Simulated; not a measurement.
## C₂H₇FOSSi: nudged elastic band (part 2 of 2)

C₂H₇FOSSi; RKS BHLYP/6-31G*. It belongs to a series of runs on one base structure; here: band between the two ends.

Geometry of the input (Å):
```
C  -0.3518  -2.3854  0.0259
C  0.2682  -1.0136  -0.0002
F  0.7684  -0.7738  -1.2636
S  -0.9566  0.2683  0.4236
Si 0.2441  1.9840  -0.0609
O  -0.2946  3.2844  0.7902
H  0.3977  -3.1197  -0.2563
H  -1.1760  -2.4373  -0.6780
H  -0.7194  -2.6225  1.0192
H  1.1065  -0.9379  0.6834
H  0.1778  2.2643  -1.5052
H  1.6215  1.7065  0.3684
H  -1.0655  3.7478  0.4682
```

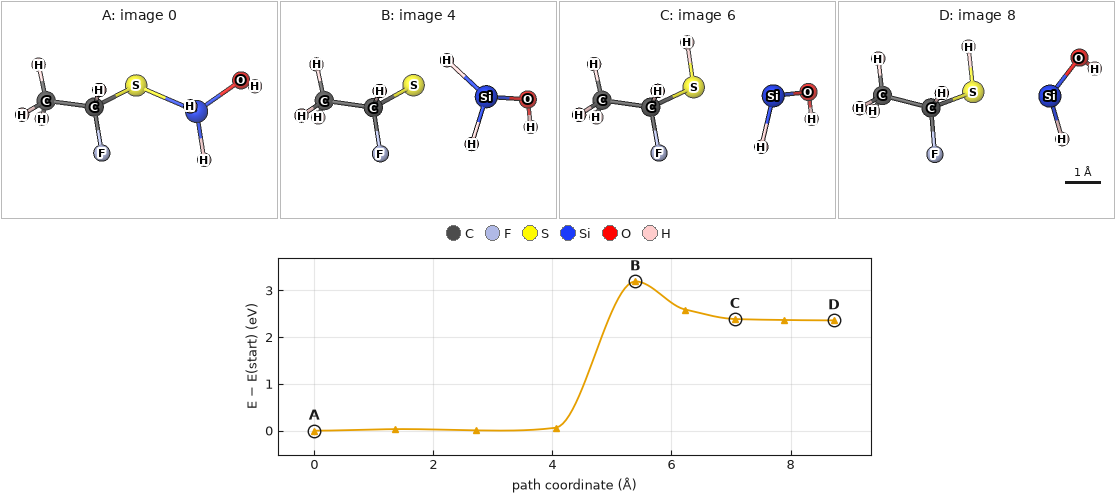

**Figure 1.** Images of the last band (counted from 0; ball-and-stick, seen at a tilt) above the energy along the path; the line is a cubic interpolation that uses the forces. The highest image is number 4, 3.195 eV above the start and 0.834 eV above the end (the climbing image); the end lies 2.361 eV above the start. The path is 8.73 Å long. The band converged in 22 iterations.

```
Total energy: -25658.89506156 eV, -942.9470012885 hartree
Atom 0 at    -0.256462    -2.365341     0.049865 Å, force    -0.000212     0.000284     0.000407 eV/Å
Atom 1 at     0.204162    -0.945996    -0.174879 Å, force     0.000411    -0.000674     0.001778 eV/Å
Atom 2 at     0.124878    -0.673452    -1.520404 Å, force    -0.000193     0.000252    -0.001343 eV/Å
Atom 3 at    -0.798164     0.239860     0.765135 Å, force     0.000832     0.000067    -0.000052 eV/Å
Atom 4 at     0.700717     2.315206     0.227809 Å, force    -0.000240    -0.000345    -0.001590 eV/Å
Atom 5 at    -0.340879     3.571739     0.430523 Å, force     0.000045     0.002287     0.002505 eV/Å
Atom 6 at     0.347744    -3.034494    -0.556941 Å, force     0.000050    -0.000247    -0.000164 eV/Å
Atom 7 at    -1.295706    -2.473835    -0.244329 Å, force     0.000247     0.000267    -0.000305 eV/Å
Atom 8 at    -0.155786    -2.643640     1.093450 Å, force    -0.000132     0.000025    -0.000159 eV/Å
Atom 9 at     1.246012    -0.823426     0.112458 Å, force    -0.000384    -0.000027    -0.000212 eV/Å
Atom 10 at     0.725256     1.951649    -1.209530 Å, force    -0.000007    -0.000047     0.000017 eV/Å
Atom 11 at     0.521435     1.126569     1.286980 Å, force    -0.000466    -0.000333     0.000509 eV/Å
Atom 12 at    -1.002809     3.720360    -0.245438 Å, force     0.000047    -0.001510    -0.001391 eV/Å
Dipole moment:     0.144353    -0.095999    -0.134630 e Å
this run last wrote the band of iteration 22 to [file]
```

The last band as extended XYZ (Å, eV, eV/Å):
```
13
Properties=species:S:1:pos:R:3:forces:R:3 image=0 energy=-25662.08981
C    -0.3518   -2.3854    0.0259    0.0001  -0.0013   0.0015
C     0.2682   -1.0136   -0.0002   -0.0110  -0.0034   0.0087
F     0.7684   -0.7738   -1.2636    0.0068   0.0035  -0.0111
S    -0.9566    0.2683    0.4236    0.0013   0.0015  -0.0007
Si    0.2441    1.9840   -0.0609   -0.0034  -0.0028  -0.0018
O    -0.2946    3.2844    0.7902    0.0001   0.0010   0.0018
H     0.3977   -3.1197   -0.2563    0.0006  -0.0010   0.0001
H    -1.1760   -2.4373   -0.6780    0.0010  -0.0002   0.0001
H    -0.7194   -2.6225    1.0192    0.0009   0.0006   0.0000
H     1.1065   -0.9379    0.6834    0.0021   0.0005   0.0009
H     0.1778    2.2643   -1.5052    0.0005   0.0002   0.0003
H     1.6215    1.7065    0.3684    0.0003  -0.0009  -0.0001
H    -1.0655    3.7478    0.4682    0.0009   0.0024   0.0003
13
Properties=species:S:1:pos:R:3:forces:R:3 image=1 energy=-25662.05634
C    -0.3929   -2.3691    0.0297    0.0009  -0.0021   0.0006
C     0.2671   -1.0250   -0.1381   -0.0052   0.0054   0.0117
F     0.4305   -0.7738   -1.4801    0.0035   0.0003  -0.0068
S    -0.7525    0.2799    0.6289   -0.0018  -0.0059  -0.0066
Si    0.3874    2.0326    0.1322    0.0034  -0.0038  -0.0045
O    -0.5014    3.3343    0.5977    0.0032   0.0077   0.0092
H     0.2093   -3.1237   -0.4686    0.0024   0.0001   0.0023
H    -1.3815   -2.3593   -0.4182    0.0015  -0.0013  -0.0026
H    -0.4829   -2.6267    1.0800   -0.0020  -0.0001   0.0002
H     1.2563   -1.0125    0.3069    0.0004   0.0002   0.0030
H     0.6758    2.0375   -1.3110   -0.0044   0.0023  -0.0022
H     1.6386    2.0826    0.9025   -0.0008  -0.0042  -0.0043
H    -1.3334    3.4884    0.1527   -0.0012   0.0014  -0.0001
13
Properties=species:S:1:pos:R:3:forces:R:3 image=2 energy=-25662.08278
C    -0.4175   -2.3304   -0.0206   -0.0034   0.0030   0.0091
C     0.2500   -0.9912   -0.2046   -0.0085   0.0070  -0.0288
F     0.0931   -0.6011   -1.5125   -0.0190   0.0000  -0.0022
S    -0.5022    0.2379    0.9205    0.0188  -0.0072   0.0277
Si    0.4875    2.0556    0.3322   -0.0166   0.0242   0.0038
O    -0.6305    3.2598    0.2756    0.0223  -0.0200  -0.0106
H     0.0354   -3.0509   -0.6961    0.0053   0.0116  -0.0044
H    -1.4742   -2.2501   -0.2553   -0.0027  -0.0041   0.0119
H    -0.3081   -2.6861    0.9986    0.0115   0.0071   0.0027
H     1.3160   -1.0491   -0.0146   -0.0103   0.0181  -0.0136
H     1.1526    1.7833   -0.9519    0.0087  -0.0016   0.0121
H     1.4671    2.5033    1.3309   -0.0142  -0.0221   0.0193
H    -1.4487    3.0843   -0.1873    0.0081  -0.0158  -0.0270
13
Properties=species:S:1:pos:R:3:forces:R:3 image=3 energy=-25662.02651
C    -0.3055   -2.3689    0.0228   -0.0179   0.0021   0.0048
C     0.1598   -0.9623   -0.2537    0.0055  -0.0121  -0.0111
F     0.2085   -0.7709   -1.6137    0.0118  -0.0211  -0.0267
S    -0.9654    0.2599    0.4994   -0.0394   0.0179  -0.0461
Si    0.3237    1.9669    0.2967   -0.0538  -0.1077  -0.0019
O    -0.4994    3.3671    0.5294   -0.0301  -0.0043   0.0359
H     0.3274   -3.0593   -0.5275   -0.0005  -0.0103   0.0062
H    -1.3318   -2.5004   -0.3049   -0.0052  -0.0069  -0.0121
H    -0.2400   -2.5963    1.0817   -0.0180   0.0097  -0.0021
H     1.1685   -0.8118    0.1216   -0.0212   0.0010  -0.0005
H     0.9436    1.9129   -1.0392    0.0403  -0.0091   0.0361
H     1.3237    1.8691    1.3631    0.1473   0.1603   0.0080
H    -1.0928    3.6591   -0.1610   -0.0189  -0.0196   0.0095
13
Properties=species:S:1:pos:R:3:forces:R:3 image=5 energy=-25659.49690
C    -0.2513   -2.3912    0.0469    0.0012  -0.0098   0.0003
C     0.2394   -0.9808   -0.1462    0.0138  -0.0135   0.0202
F     0.1244   -0.6567   -1.4698   -0.0026   0.0077   0.0147
S    -0.7304    0.2294    0.8307    0.0281  -0.0085   0.0273
Si    0.9259    2.6166    0.0615    0.0922   0.1368  -0.0675
O    -0.3180    3.6773    0.3480    0.0168   0.0301  -0.0436
H     0.3354   -3.0616   -0.5750   -0.0056  -0.0113  -0.0084
H    -1.2945   -2.4700   -0.2443    0.0005   0.0011   0.0032
H    -0.1553   -2.6915    1.0849    0.0028  -0.0198  -0.0032
H     1.2802   -0.8695    0.1355    0.0140  -0.0196   0.0072
H     0.5991    2.1765   -1.3556   -0.0550   0.0937  -0.0635
H     0.2763    0.6464    1.6068   -0.0994  -0.2018   0.1346
H    -1.0108    3.7403   -0.3087   -0.0067   0.0148  -0.0214
13
Properties=species:S:1:pos:R:3:forces:R:3 image=6 energy=-25659.70012
C    -0.2166   -2.3440    0.0874    0.0150  -0.0045  -0.0065
C     0.2952   -0.9616   -0.2156   -0.0075  -0.0039   0.0032
F     0.1616   -0.7190   -1.5519   -0.0015  -0.0035  -0.0031
S    -0.6643    0.3751    0.6006    0.0254   0.0127  -0.0235
Si    0.9467    2.5733    0.0204   -0.0122  -0.0133   0.0105
O    -0.2295    3.6996    0.3962    0.0013   0.0103  -0.0457
H     0.3678   -3.0647   -0.4792   -0.0038  -0.0036   0.0090
H    -1.2585   -2.4294   -0.2030    0.0014   0.0023   0.0065
H    -0.1234   -2.5765    1.1437    0.0034   0.0108   0.0093
H     1.3395   -0.8389    0.0499    0.0082   0.0030  -0.0086
H     0.5194    2.2490   -1.4107   -0.0126   0.0104  -0.0026
H    -0.2037    0.1606    1.8345   -0.0330  -0.0314   0.0108
H    -0.9137    3.8417   -0.2575    0.0160   0.0107   0.0407
13
Properties=species:S:1:pos:R:3:forces:R:3 image=7 energy=-25659.72122
C    -0.1789   -2.3658    0.1052    0.0010  -0.0013   0.0017
C     0.3070   -0.9847   -0.2396    0.0032  -0.0025  -0.0076
F     0.3406   -0.8416   -1.5976    0.0016  -0.0037   0.0030
S    -0.8104    0.3556    0.3312   -0.0047   0.0032  -0.0036
Si    0.9445    2.4588   -0.0926   -0.0019  -0.0032  -0.0072
O    -0.0293    3.6279    0.6007    0.0044   0.0030   0.0120
H     0.5011   -3.0950   -0.3278    0.0022  -0.0008   0.0039
H    -1.1729   -2.5272   -0.2985    0.0014  -0.0023   0.0004
H    -0.2049   -2.5136    1.1806   -0.0001   0.0019   0.0020
H     1.3001   -0.7815    0.1457   -0.0006   0.0016   0.0004
H     0.3432    2.4538   -1.4974   -0.0055   0.0053  -0.0033
H    -0.5744    0.2072    1.6368   -0.0062   0.0006  -0.0039
H    -0.7453    3.9713    0.0680    0.0052  -0.0019   0.0020
13
Properties=species:S:1:pos:R:3:forces:R:3 image=8 energy=-25659.72895
C    -0.1539   -2.3646    0.1670    0.0013   0.0054  -0.0013
C     0.3282   -1.0169   -0.2950   -0.0040  -0.0009   0.0017
F     0.4728   -1.0250   -1.6534   -0.0005  -0.0006   0.0014
S    -0.8628    0.3450    0.0215    0.0050  -0.0044   0.0053
Si    0.9274    2.4319   -0.2246   -0.0106   0.0065   0.0078
O     0.0737    3.4527    0.7924    0.0030  -0.0034  -0.0146
H     0.5778   -3.1155   -0.1197   -0.0002  -0.0004   0.0013
H    -1.1057   -2.6052   -0.2950    0.0014  -0.0003   0.0003
H    -0.2674   -2.3888    1.2468   -0.0002  -0.0003  -0.0024
H     1.2794   -0.7365    0.1432   -0.0003  -0.0015  -0.0005
H     0.2034    2.7469   -1.5327    0.0016   0.0010   0.0010
H    -0.7924    0.3095    1.3546   -0.0009   0.0011  -0.0062
H    -0.6601    3.9318    0.4097    0.0045  -0.0022   0.0061
```

Summary:

- outcome: converged
- highest image above the start: 3.195 eV
- highest image above the end: 0.834 eV
- wall time: 18 min (CPU time 34 min)
- peak memory: 0.27 GiB

Whether the highest image is a saddle point, and of what order, was not checked.

Hardware: 2 threads of Arm Neoverse N1. The host was shared with other jobs. The program was a development build.
